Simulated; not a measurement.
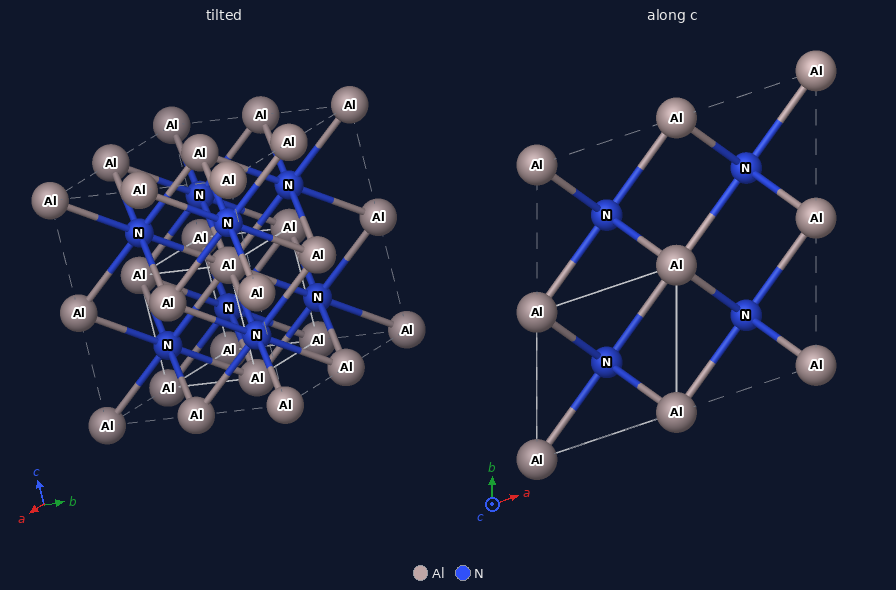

View slightly off an axis and along the c axis, drawn as a ball-and-stick model. One simulation cell is drawn solid; the view covers 2×2×2 cells.

Here is the input:
```yaml
crystal:
  lattice:
    - [-0.06107611, 2.0385470802, 2.0385470802]
    - [2.0385470802, -0.06107611, 2.0385470802]
    - [2.0385470802, 2.0385470802, -0.06107611]
  atoms:
    - { symbol: Al, position: [0.0, 0.0, 0.0] }
    - { symbol: "N", position: [0.5, 0.5, 0.5] }
kpoints:
  mp_grid: { grid: [10, 10, 10] }
hamiltonian:
  xc: r2scan
scf:
  occupations: { method: fixed }
dielectric: {}
```
Run as:
```sh
dft run input.yaml --threads 2 --pin off --max-ram 29491MiB --backend cpu --events-out ev --progress --plain --runs-dir out
```

Theory: DFT, r2SCAN, plane waves, PAW. Numerical settings: an energy cutoff of 500 eV, Brillouin-zone sampling on a 10×10×10 mesh, no spin polarisation.

### Metal or not?

An insulator at this level, with a gap of 4.26 eV, indirect; the smallest direct gap is 5.01 eV.

### What value of the electronic dielectric constant results?

ε∞ averages 5.0.

The structure comes from a structure type filled with these elements by a generator (whether the compound takes this form wasn't checked). The cell was then strained or its atoms displaced on purpose. A calculation with the program used it as input.

The run behind this (2 atoms in its input) took 20 s on 2 threads of AMD EPYC 7R13 (Zen 3), with a peak memory of 0.78 GiB. The host was shared with other jobs. The program was a development build.
